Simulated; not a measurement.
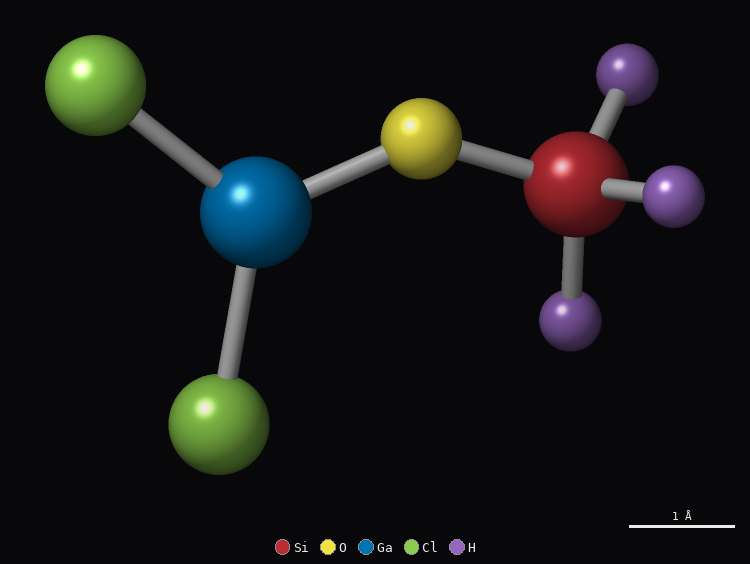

The picture shows the input geometry.

Input:

```yaml
crystal:
  periodic: [false, false, false]
  atoms:
    - {symbol: Si, position_ang: [-1.145799, -0.148381, 0.888389]}
    - {symbol: O, position_ang: [-0.178420, 0.612935, -0.197542]}
    - {symbol: Ga, position_ang: [1.301444, 0.323809, -1.091395]}
    - {symbol: Cl, position_ang: [2.347716, -1.502144, -0.870406]}
    - {symbol: Cl, position_ang: [2.011961, 1.829700, -2.385335]}
    - {symbol: H, position_ang: [-0.459961, -1.330253, 1.476187]}
    - {symbol: H, position_ang: [-2.389891, -0.595909, 0.211108]}
    - {symbol: H, position_ang: [-1.487050, 0.810253, 1.968994]}
basis:
  gaussian: {orbitals: def2-SVP}
hamiltonian: {xc: {name: PBE}}
correlation: {method: rpa}
md: {timestep: 0.5 fs, n_steps: 20, ensemble: nvt_nose_hoover, temperature: 1500, initial_velocities: maxwell_boltzmann, seed: 404}
```

It was started with:

```sh
dft run in.yaml --threads 4 --pin off --events-out ev --progress --plain --max-ram 10444MiB
```

What the program printed:

```
Error: forces are implemented only for Hartree–Fock and Kohn–Sham states of molecules, for MP2, coupled cluster and FCI on these and for active spaces without a correction or with SC-NEVPT2: ask for no forces
```

The program refused the input.

Timing: the run behind this (8 atoms in its input) lasted 0.05 s of wall time on 4 threads of Arm Neoverse V1. The host was shared, so the time is rough. The program was a development build.
